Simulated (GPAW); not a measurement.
# ZrGa3 (I4/mmm): the Zr L₃ absorption edge, part 2 of 3

Aim: the near-edge shape at the Zr L₃ edge of ZrGa3 (I4/mmm), and what the core hole does to it.

GPAW 26.7.0; X-ray absorption from dipole matrix elements to empty bands, plane-wave PAW LDA.

So far. Step 2 (The field without a hole): The mesh shows no gap, so the system is treated as a metal and the core electron is put at the Fermi level (neutral cell). Step 3 (Spectrum without a core hole, Zr atom 1): Main maxima below 30 eV (height): 2.6 eV (2.49) and 14.2 eV (0.67). At an L edge the dipole rule selects empty d (and weakly s) states on the absorber, and the strong line at the onset measures the empty part of its d band.

The database entry behind the starting cell is an old determination (1942), so it need not match the best structure at ambient conditions.

### 5. Spectrum with XCH, Zr atom 1

The holes are 5.6 Å apart. In GPAW the data set carries the hole's charge, so charge=0 means a charged cell and charge=-1 a neutral one. The excited electron is kept in the cell, where it fills the lowest empty states and screens the hole. After the field has converged, empty bands are computed with the density fixed and the dipole matrix elements are summed.

Input file xas.py:

```python
import numpy as np
from ase import Atoms
from ase.parallel import parprint, paropen
from gpaw import GPAW, PW, FermiDirac, Mixer, MixerDif, setup_paths
from gpaw.test import gen
setup_paths.insert(0, '.')
gen('Zr', name='fch2p', xcname='LDA', corehole=(2, 1, 1), write_xml=True)
from gpaw.mpi import world
world.barrier()

atoms = Atoms('Zr4Ga12',
    cell=[[3.971, -3.971, 0],
     [-3.971, -3.971, 0],
     [-3.971, 0, -8.729]],
    scaled_positions=[[0, 0, 0],
     [0.5, 0.5, 0],
     [0.25, 0.25, 0.5],
     [0.75, 0.75, 0.5],
     [0.125, 0.875, 0.75],
     [0.625, 0.375, 0.75],
     [0.375, 0.125, 0.25],
     [0.875, 0.625, 0.25],
     [0.625, 0.875, 0.75],
     [0.125, 0.375, 0.75],
     [0.875, 0.125, 0.25],
     [0.375, 0.625, 0.25],
     [0.75, 0.25, 0.5],
     [0.25, 0.75, 0.5],
     [0, 0.5, 0],
     [0.5, 0, 0]],
    pbc=True)
atoms.calc = calc = GPAW(legacy_gpaw=True, mode=PW(430, force_complex_dtype=True), xc='LDA', setups={0: 'fch2p'},
    kpts={'size': (3, 3, 3), 'gamma': True}, occupations=FermiDirac(0.1),
    charge=-1, mixer=Mixer(0.1, 5, 50), maxiter=150,
    convergence={'density': 0.0001, 'eigenstates': 1e-6}, txt='scf.txt')
energy = atoms.get_potential_energy() + calc.get_reference_energy()
ef = calc.get_fermi_level()
out = dict(energy=energy, fermi=ef, forces=atoms.get_forces().tolist())
parprint(f'all-electron energy {energy:.4f} eV, Fermi level {ef:.4f} eV')
ev = np.array([[calc.get_eigenvalues(k, s) for k in range(len(calc.get_ibz_k_points()))] for s in range(calc.get_number_of_spins())])
out['homo'], out['lumo'], out['counts'] = ev[ev < ef].max(), ev[ev > ef].min(), sorted(set((ev < ef).sum((0, 2)).tolist()))
out['filled'] = (ev[:, 0] < ef).sum(1).tolist()

from ase.units import Ha
from gpaw.xas import dipole_matrix_elements
nb = int(calc.get_number_of_electrons() / 2) + 186
top, nb = nb, nb + 8 + nb // 12
nscf = calc.fixed_density(kpts={'size': (3, 3, 3), 'gamma': True}, nbands=nb,
    convergence={'bands': top, 'eigenstates': 5e-3}, maxiter=60, txt='nscf.txt')
cell = atoms.cell.array
ops = [cell.T @ U.T @ np.linalg.inv(cell.T) for U in nscf.wfs.kd.symmetry.op_scc]
E = np.arange(-6, 34, 0.1)
fwhm = np.interp(E, [4, 25], [1.57, 3.5])
Y, X, zero, highest = 0, 0, 1e9, 1e9
for spin in range(nscf.get_number_of_spins()):
    wfs = nscf.wfs
    mine = wfs.bd.get_slice()  # this rank's bands
    A = dipole_matrix_elements(wfs.setups[0])
    eps = np.zeros((wfs.kd.nibzkpts, nb))
    d = np.zeros((3, A.shape[1], wfs.kd.nibzkpts, nb), complex)
    for kpt in wfs.kpt_u:
        if kpt.s == spin and 0 in kpt.P_ani:
            eps[kpt.k, mine] = kpt.eps_n * Ha
            d[:, :, kpt.k, mine] = (kpt.weight * wfs.nspins / 2) ** 0.5 * np.inner(A, kpt.P_ani[0])
    world.sum(eps)
    world.sum(d)
    T = np.einsum('amkn,bmkn->abkn', d, d.conj()).real
    T = sum(np.einsum('ai,ijkn,bj->abkn', R, T, R) for R in ops) / len(ops)
    empty = eps > ef
    zero, highest = min(zero, eps[empty].min()), min(highest, eps[:, top - 1].min())
    lines = [(eps, T, empty)] if spin == 0 else lines + [(eps, T, empty)]
for eps, T, empty in lines:
    f = np.einsum('aakn->akn', T).reshape(3, -1)
    x = eps.ravel() - zero
    w = np.interp(x, E, fwhm) / 2.35482
    g = np.exp(-0.5 * ((E[:, None] - x) / w) ** 2) / (w * (2 * np.pi) ** 0.5)
    Y = Y + (f * empty.ravel()) @ g.T
    X = X + (f * ~empty.ravel()) @ g.T
out.update(E=E.round(2).tolist(), xas=Y.tolist(), xes=X.tolist(), zero=zero, valid=highest - zero, nk=len(eps), nb=nb)
for i in range(0, len(E), 10):
    parprint(f'{E[i]:7.2f}', *(f'{v:10.3e}' for v in Y[:, i]))
import json
with paropen('out.json', 'w') as f:
    json.dump(out, f)
```

The run is started by

```console
$ OMP_NUM_THREADS=1 mpirun -n 4 gpaw python xas.py
```

Numbers of over 12 decimals in the logs are rounded to 6 here.

The log of the run:

```text
Input parameters:
  charge: -1
  convergence: {density: 0.0001,
                eigenstates: 1e-06}
  kpts: {gamma: True,
         size: (3, 3, 3)}
  maxiter: 150
  mixer: {backend: pulay,
          beta: 0.1,
          method: separate,
          nmaxold: 5,
          weight: 50}
  mode: {ecut: 430.0,
         force_complex_dtype: True,
         name: pw}
  occupations: {fixmagmom: False,
                name: fermi-dirac,
                width: 0.1}
  setups: {0: fch2p}

Initialize ...

[... PAW data sets ...]

Reference energy: -1022591.564690  # eV

Spin-paired calculation

[... convergence settings ...]
Symmetries present (total): 16
  [... symmetry matrices ...]

27 k-points: 3 x 3 x 3 Monkhorst-Pack grid
6 k-points in the irreducible part of the Brillouin zone
       k-points in crystal coordinates                weights
   0:     0.00000000    0.00000000    0.00000000          1/27
   1:     0.00000000    0.00000000    0.33333333          2/27
   2:     0.33333333    0.00000000    0.00000000          8/27
   3:     0.33333333    0.00000000    0.33333333          4/27
   4:     0.33333333    0.33333333    0.00000000          4/27
   5:     0.33333333    0.33333333    0.33333333          8/27

Wave functions: Plane wave expansion
  Cutoff energy: 430.000 eV
  Number of coefficients (min, max): 5558, 5589
  Pulay-stress correction: 0.000000 eV/Ang^3 (de/decut=0.000000)
  Using FFTW library
  Wavefunction extrapolation:
    Improved wavefunction reuse through dual PAW basis

Occupation numbers: Fermi-Dirac:
  width: 0.1000  # eV

Eigensolver
   Davidson(niter=2)

Densities:
  Coarse grid: 48*48*48 grid
  Fine grid: 96*96*96 grid
  Total Charge: 0.000000

Density mixing:
  Method: separate
  Backend: pulay
  Linear mixing parameter: 0.1
  old densities: 5
  Width of damping distribution: 1.1
  Damping of long wavelength oscillations: 50

[... Hamiltonian set-up ...]
Number of atoms: 16
Number of atomic orbitals: 100
Number of bands in calculation: 55
Number of valence electrons: 85
Bands to converge: occupied

... initialized

Initializing position-dependent things.

Density initialized from atomic densities
Creating initial wave functions:
  55 bands from LCAO basis set

                         Zr
                   Ga        Ga
                       Zr

                        Ga
                  Ga        Ga
                   Zr Ga
             Ga        Ga

              Ga Zr
        Ga        Ga
            Ga

Atomic positions and initial magnetic moments

Positions:
   0 Zr     0.000000    0.000000    0.000000    ( 0.0000,  0.0000,  0.0000)
   1 Zr     0.000000   -3.971000    0.000000    ( 0.0000,  0.0000,  0.0000)
   2 Zr    -1.985500   -1.985500   -4.364500    ( 0.0000,  0.0000,  0.0000)
   3 Zr    -1.985500   -5.956500   -4.364500    ( 0.0000,  0.0000,  0.0000)
   4 Ga    -5.956500   -3.971000   -6.546750    ( 0.0000,  0.0000,  0.0000)
   5 Ga    -1.985500   -3.971000   -6.546750    ( 0.0000,  0.0000,  0.0000)
   6 Ga     0.000000   -1.985500   -2.182250    ( 0.0000,  0.0000,  0.0000)
[...]
13 Ga    -3.971000   -3.971000   -4.364500    ( 0.0000,  0.0000,  0.0000)
  14 Ga    -1.985500   -1.985500    0.000000    ( 0.0000,  0.0000,  0.0000)
  15 Ga     1.985500   -1.985500    0.000000    ( 0.0000,  0.0000,  0.0000)

Unit cell:
           periodic     x           y           z      points  spacing
  1. axis:    yes    3.971000   -3.971000    0.000000    48     0.1114
  2. axis:    yes   -3.971000   -3.971000    0.000000    48     0.1114
  3. axis:    yes   -3.971000    0.000000   -8.729000    48     0.1819

  Lengths:   5.615842   5.615842   9.589801
  Angles:   72.974167 107.025833  90.000000

Effective grid spacing dv^(1/3) = 0.1355

iter:   1  -113.999528
iter:   2   -98.067700   +0.00  -0.80
iter:   3   -96.151327   -1.38  -1.05
iter:   4   -96.048928   -1.38  -1.15
iter:   5   -95.614811   -1.56  -1.29
iter:   6   -95.553164   -1.84  -1.51
iter:   7   -95.495004   -1.94  -1.93
iter:   8   -95.425859   -2.86  -1.96
iter:   9   -95.422623   -4.07  -2.63
iter:  10   -95.421502c  -4.02  -2.80
iter:  11   -95.421707c  -4.42  -3.08
iter:  12   -95.421328c  -5.17  -3.25
iter:  13   -95.421439c  -5.79  -3.47
iter:  14   -95.421480c  -6.35c -3.80
iter:  15   -95.421454c  -6.49c -3.90
iter:  16   -95.421468c  -7.33c -4.26c

Converged after 16 iterations.

Dipole moment: (0.000000, -0.000000, -0.000000) |e|*Ang

Energy contributions relative to reference atoms: (reference = -1022591.564690)

Kinetic:       +160.858655
Potential:     -134.181750
External:        +0.000000
XC:            -123.212078
Entropy (-ST):   -0.199826
Local:           +1.213618
SIC:             +0.000000
--------------------------
Free energy:    -95.521381
Extrapolated:   -95.421468

Showing only first 2 kpts
 Kpt  Band  Eigenvalues  Occupancy
  0    40      6.96176    1.99994
  0    41      7.44870    1.99236
  0    42      7.93757    1.32504
  0    43      9.01169    0.00008

  1    40      6.96527    1.99994
  1    41      7.89824    1.48838
  1    42      8.33192    0.07330
[...]
Fermi level: 8.00503

No gap
No difference between direct/indirect transitions

Forces in eV/Ang:
  0 Zr   -0.00000    0.00000    0.00000
  1 Zr    0.00000   -0.00000    0.00000
  2 Zr    0.00000    0.00000    0.00000
  3 Zr    0.00000    0.00000    0.00000
  4 Ga   -0.10448    0.00000   -0.16511
  5 Ga    0.10448    0.00000   -0.16511
  6 Ga   -0.00000    0.10448    0.16511
[...]
13 Ga    0.00000    0.00000    0.08679
 14 Ga    0.00000    0.00000    0.00000
 15 Ga    0.00000   -0.00000    0.00000
Scalar-relativistic atomic LDA calculation for Zr (Zirconium, Z=40)
Core hole in 2p state (2p occupation: 5.0)
750 radial gridpoints.
|------------------------------------------------|
|------------------------------------------------|
[... the atom generator's iteration count ...]

Energy contributions:
-------------------------
Kinetic:    +3608.183840
XC:          -105.876327
Potential:  -7013.161509
-------------------------
Total:      -3510.853996

state      eigenvalue         ekin         rmax
-----------------------------------------------
1s^2.0 :  -659.319864   829.991303        0.024
2s^2.0 :   -94.022295   169.358225        0.136
2p^5.0 :   -84.711298   163.756660        0.109
3s^2.0 :   -16.168244    44.633662        0.403
3p^6.0 :   -13.026087    41.547362        0.394
3d^10.0:    -7.813394    37.134274        0.334
4s^2.0 :    -2.562275    10.019892        1.041
4p^6.0 :    -1.713640     8.160692        1.124
4d^2.0 :    -0.526558     4.297580        1.415
5s^2.0 :    -0.430573     1.604074        2.789
5p^0.0 :    -0.273498     1.088363        3.372
-----------------------------------------------
(units: Bohr and Hartree)

Generating PAW setup
Kinetic energy of the core from tauc = 3590.317645531353
Cutoffs:
rc(s)=2.500
rc(p)=2.520
rc(d)=2.350
rc(vbar)=2.400
rc(comp)=2.370
rc(nct)=2.520

Kinetic energy of the core states: 3527.376594
Charge: 1.0
Core electrons: 27.0
Valence electrons: 12.0
Pseudo-core charge: 0.000503
Shape function alpha=1.780
Pseudo-electron charge 6.353819
state    eigenvalue         norm
--------------------------------
4s(2) :    -2.562275     0.463866
5s(2) :    -0.430573     0.974142
4p(6) :    -1.713640     0.351200
5p(0) :    -0.273498     0.962939
4d(2) :    -0.526558     0.685051
*d    :     0.473442
--------------------------------

Diagonalizing with gridspacing h=0.050

state   all-electron     PAW
-------------------------------
4s:      -2.562275    -2.562766
4p:      -1.713640    -1.714321
4d:      -0.526558    -0.527181
*f:                   -0.033204
-------------------------------
<dir> UserWarning: Initial realspace grid (27,27,48) inconsistent with symmetries.
  warnings.warn(
<dir> UserWarning: Initial realspace grid (27,27,48) inconsistent with symmetries.
  warnings.warn(
<dir> UserWarning: Using symmetrized grid: (48,48,48).

  warnings.warn('Using symmetrized grid: ({},{},{}).\n'.format(*N_c))
<dir> UserWarning: Using symmetrized grid: (48,48,48).

  warnings.warn('Using symmetrized grid: ({},{},{}).\n'.format(*N_c))
<dir> UserWarning: Initial realspace grid (27,27,48) inconsistent with symmetries.
  warnings.warn(
<dir> UserWarning: Using symmetrized grid: (48,48,48).

  warnings.warn('Using symmetrized grid: ({},{},{}).\n'.format(*N_c))
<dir> UserWarning: Initial realspace grid (27,27,48) inconsistent with symmetries.
  warnings.warn(
<dir> UserWarning: Using symmetrized grid: (48,48,48).

  warnings.warn('Using symmetrized grid: ({},{},{}).\n'.format(*N_c))
all-electron energy -1022686.9862 eV, Fermi level 8.0050 eV
[...]
31.00  1.625e-05  1.625e-05  1.657e-05
  32.00  1.509e-05  1.509e-05  1.633e-05
  33.00  1.303e-05  1.303e-05  1.469e-05
```

The job ended after 77 s (4 MPI ranks of Intel Xeon Platinum 8375C at 2.90GHz (Ice Lake), shared host; peak memory 0.43 GiB; 5.1 min of CPU time).

The Zr L₃ spectrum, Zr atom 1, excited-electron core hole (neutral cell) (energy from the lowest empty level; intensity scaled to a mean of 1 over the first 20 eV; polarised curves are means over the symmetry-equivalent atoms):

| E (eV) | isotropic | ε ⊥ c | ε ∥ c |
| --- | --- | --- | --- |
| -2.0 | 0.00 | 0.00 | 0.00 |
| -0.5 | 0.29 | 0.29 | 0.28 |
| 1.0 | 2.41 | 2.58 | 2.06 |
| 2.5 | 2.82 | 2.82 | 2.81 |
| 4.0 | 1.47 | 1.33 | 1.75 |
| 5.5 | 1.21 | 1.21 | 1.22 |
| 7.0 | 0.99 | 1.04 | 0.90 |
| 8.5 | 0.69 | 0.70 | 0.68 |
| 10.0 | 0.48 | 0.47 | 0.52 |
| 11.5 | 0.41 | 0.42 | 0.39 |
| 13.0 | 0.58 | 0.60 | 0.54 |
| 14.5 | 0.61 | 0.61 | 0.62 |
| 16.0 | 0.52 | 0.52 | 0.53 |
| 17.5 | 0.50 | 0.50 | 0.49 |
| 19.0 | 0.47 | 0.47 | 0.47 |
| 20.5 | 0.44 | 0.44 | 0.45 |
| 22.0 | 0.40 | 0.39 | 0.42 |
| 23.5 | 0.35 | 0.34 | 0.36 |
| 25.0 | 0.37 | 0.36 | 0.38 |
| 26.5 | 0.50 | 0.48 | 0.54 |
| 28.0 | 0.69 | 0.68 | 0.72 |
| 29.5 | 0.84 | 0.84 | 0.84 |

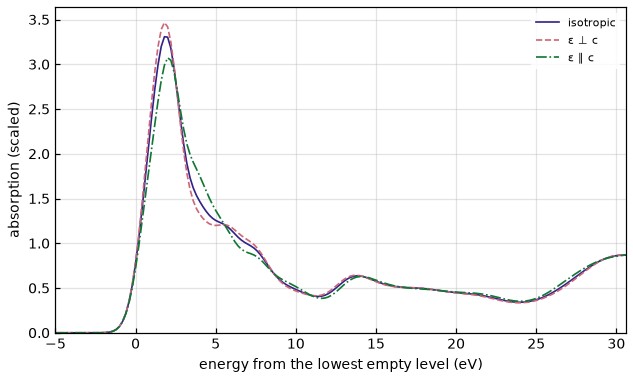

The Zr L₃ edge, Zr atom 1, excited-electron core hole (neutral cell): main maxima at 1.8 and 13.8 eV.

Main maxima below 30 eV (height): 1.8 eV (3.31) and 13.8 eV (0.64). 

### 6. Reference energy of the cell

The cell and mesh change for the next run, so it gets a reference energy of its own.

Input file scf.py:

```python
import numpy as np
from ase import Atoms
from ase.parallel import parprint, paropen
from gpaw import GPAW, PW, FermiDirac, Mixer, MixerDif, setup_paths
from gpaw.test import gen
setup_paths.insert(0, '.')
gen('Zr', name='nch2p', xcname='LDA', corehole=(2, 1, 0), write_xml=True)
from gpaw.mpi import world
world.barrier()

atoms = Atoms('ZrGa3',
    cell=[[0, -3.971, 0],
     [-3.971, 0, 0],
     [1.9855, -1.9855, -4.3645]],
    scaled_positions=[[0, 0, 0],
     [0.25, 0.25, 0.5],
     [0.75, 0.75, 0.5],
     [0.5, 0.5, 0]],
    pbc=True)
atoms.calc = calc = GPAW(legacy_gpaw=True, mode=PW(430, force_complex_dtype=True), xc='LDA', setups={0: 'nch2p'},
    kpts={'size': (5, 5, 5), 'gamma': True}, occupations=FermiDirac(0.1),
    charge=0, mixer=Mixer(0.1, 5, 50), maxiter=150,
    convergence={'density': 0.0001, 'eigenstates': 1e-6}, txt='scf.txt')
energy = atoms.get_potential_energy() + calc.get_reference_energy()
ef = calc.get_fermi_level()
out = dict(energy=energy, fermi=ef, forces=atoms.get_forces().tolist())
parprint(f'all-electron energy {energy:.4f} eV, Fermi level {ef:.4f} eV')
ev = np.array([[calc.get_eigenvalues(k, s) for k in range(len(calc.get_ibz_k_points()))] for s in range(calc.get_number_of_spins())])
out['homo'], out['lumo'], out['counts'] = ev[ev < ef].max(), ev[ev > ef].min(), sorted(set((ev < ef).sum((0, 2)).tolist()))
out['filled'] = (ev[:, 0] < ef).sum(1).tolist()
import json
with paropen('out.json', 'w') as f:
    json.dump(out, f)
```

The run is started by

```console
$ OMP_NUM_THREADS=1 mpirun -n 4 gpaw python scf.py
```

The log of the run:

```text
Input parameters:
  convergence: {density: 0.0001,
                eigenstates: 1e-06}
  kpts: {gamma: True,
         size: (5, 5, 5)}
  maxiter: 150
  mixer: {backend: pulay,
          beta: 0.1,
          method: separate,
          nmaxold: 5,
          weight: 50}
  mode: {ecut: 430.0,
         force_complex_dtype: True,
         name: pw}
  occupations: {fixmagmom: False,
                name: fermi-dirac,
[...]
warnings.warn(
<dir> UserWarning: Using symmetrized grid: (25,25,25).

  warnings.warn('Using symmetrized grid: ({},{},{}).\n'.format(*N_c))
<dir> UserWarning: Using symmetrized grid: (25,25,25).

  warnings.warn('Using symmetrized grid: ({},{},{}).\n'.format(*N_c))
<dir> UserWarning: Using symmetrized grid: (25,25,25).

  warnings.warn('Using symmetrized grid: ({},{},{}).\n'.format(*N_c))
all-electron energy -256231.7682 eV, Fermi level 8.0790 eV
[key lines of the parts left out:]
Converged after 16 iterations.
Dipole moment: (0.000000, 0.000000, -0.000000) |e|*Ang
Free energy:    -21.065939
Fermi level: 8.07896
```

The job ended after 6.6 s (4 MPI ranks; peak memory 0.19 GiB; 26 s of CPU time).

### 7. Spectrum with XCH, Zr atom 1

A smaller cell brings the holes closer; here they are 4.0 Å apart.

Changed against the first core-hole run: supercell atoms from 16 to 4; the field's mesh follows (3×3×3 to 5×5×5).

xas.py: that of step 5 with these lines changed.

```diff
@@ -10,25 +10,13 @@
 
-atoms = Atoms('Zr4Ga12',
-    cell=[[3.971, -3.971, 0],
-     [-3.971, -3.971, 0],
-     [-3.971, 0, -8.729]],
+atoms = Atoms('ZrGa3',
+    cell=[[0, -3.971, 0],
+     [-3.971, 0, 0],
+     [1.9855, -1.9855, -4.3645]],
     scaled_positions=[[0, 0, 0],
-     [0.5, 0.5, 0],
      [0.25, 0.25, 0.5],
      [0.75, 0.75, 0.5],
-     [0.125, 0.875, 0.75],
-     [0.625, 0.375, 0.75],
-     [0.375, 0.125, 0.25],
-     [0.875, 0.625, 0.25],
-     [0.625, 0.875, 0.75],
-     [0.125, 0.375, 0.75],
-     [0.875, 0.125, 0.25],
-     [0.375, 0.625, 0.25],
-     [0.75, 0.25, 0.5],
-     [0.25, 0.75, 0.5],
-     [0, 0.5, 0],
-     [0.5, 0, 0]],
+     [0.5, 0.5, 0]],
     pbc=True)
 atoms.calc = calc = GPAW(legacy_gpaw=True, mode=PW(430, force_complex_dtype=True), xc='LDA', setups={0: 'fch2p'},
-    kpts={'size': (3, 3, 3), 'gamma': True}, occupations=FermiDirac(0.1),
+    kpts={'size': (5, 5, 5), 'gamma': True}, occupations=FermiDirac(0.1),
     charge=-1, mixer=Mixer(0.1, 5, 50), maxiter=150,
@@ -45,5 +33,5 @@
 from gpaw.xas import dipole_matrix_elements
-nb = int(calc.get_number_of_electrons() / 2) + 186
+nb = int(calc.get_number_of_electrons() / 2) + 49
 top, nb = nb, nb + 8 + nb // 12
-nscf = calc.fixed_density(kpts={'size': (3, 3, 3), 'gamma': True}, nbands=nb,
+nscf = calc.fixed_density(kpts={'size': (5, 5, 5), 'gamma': True}, nbands=nb,
     convergence={'bands': top, 'eigenstates': 5e-3}, maxiter=60, txt='nscf.txt')
```

The run is started by

```console
$ OMP_NUM_THREADS=1 mpirun -n 4 gpaw python xas.py
```

The log of the run:

```text
Input parameters:
  charge: -1
  convergence: {density: 0.0001,
                eigenstates: 1e-06}
  kpts: {gamma: True,
         size: (5, 5, 5)}
  maxiter: 150
  mixer: {backend: pulay,
          beta: 0.1,
          method: separate,
          nmaxold: 5,
          weight: 50}
  mode: {ecut: 430.0,
         force_complex_dtype: True,
         name: pw}
  occupations: {fixmagmom: False,
[...]
warnings.warn('Using symmetrized grid: ({},{},{}).\n'.format(*N_c))
<dir> UserWarning: Using symmetrized grid: (25,25,25).

  warnings.warn('Using symmetrized grid: ({},{},{}).\n'.format(*N_c))
<dir> UserWarning: Using symmetrized grid: (25,25,25).

  warnings.warn('Using symmetrized grid: ({},{},{}).\n'.format(*N_c))
all-electron energy -253991.6653 eV, Fermi level 8.2701 eV
[...]
32.00  1.385e-05  1.385e-05  1.591e-05
  33.00  1.173e-05  1.173e-05  1.331e-05
[key lines of the parts left out:]
Converged after 14 iterations.
Dipole moment: (-0.000000, -0.000000, -0.000000) |e|*Ang
Free energy:    -32.311917
Fermi level: 8.27011
```

The job ended after 10 s (4 MPI ranks; peak memory 0.22 GiB; 40 s of CPU time).

These settings depart from the first run's and aren't meant as converged.

The scaled spectrum changes by 20 % r.m.s. A shift of -0.4 eV leaves 7 %. The highest intensity below 24 eV goes from 1.8 eV (3.31) to 1.2 eV (3.16).

| E (eV) | first run | this run |
| --- | --- | --- |
| -2.0 | 0.00 | 0.00 |
| -0.5 | 0.29 | 0.58 |
| 1.0 | 2.41 | 3.10 |
| 2.5 | 2.82 | 2.24 |
| 4.0 | 1.47 | 1.51 |
| 5.5 | 1.21 | 1.02 |
| 7.0 | 0.99 | 1.06 |
| 8.5 | 0.69 | 0.60 |
| 10.0 | 0.48 | 0.46 |
| 11.5 | 0.41 | 0.49 |
| 13.0 | 0.58 | 0.59 |
| 14.5 | 0.61 | 0.59 |
| 16.0 | 0.52 | 0.53 |
| 17.5 | 0.50 | 0.49 |
| 19.0 | 0.47 | 0.47 |
| 20.5 | 0.44 | 0.44 |
| 22.0 | 0.40 | 0.39 |
| 23.5 | 0.35 | 0.34 |
| 25.0 | 0.37 | 0.40 |
| 26.5 | 0.50 | 0.58 |
| 28.0 | 0.69 | 0.76 |
| 29.5 | 0.84 | 0.87 |

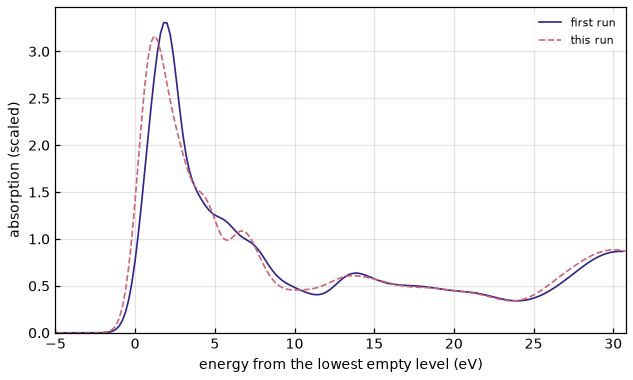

This run beside the first core-hole run.

(Continued in part 3 of 3.)

[Banner, clock and machine lines of the logs are left out without a mark of their own.]

[Logs are printed without paths, hosts, clocks, repeated set-up lines and the standing remarks that a program may print on its own settings, such as how far it seeks lower states.]

[Hosts, paths, dates, database ids (printed as entryN), source tags and the programs' standing remarks are cut or masked in the printed files.]

[Lists of maxima count a maximum above −3 eV only where it reaches 4 % of the highest in the window and stands out from its surroundings by 2 % of it (1.5 % where it reaches 55 %); shoulders and weaker maxima are passed over, and of the rest the first, up to two pre-edge ones and the few strongest are named.]
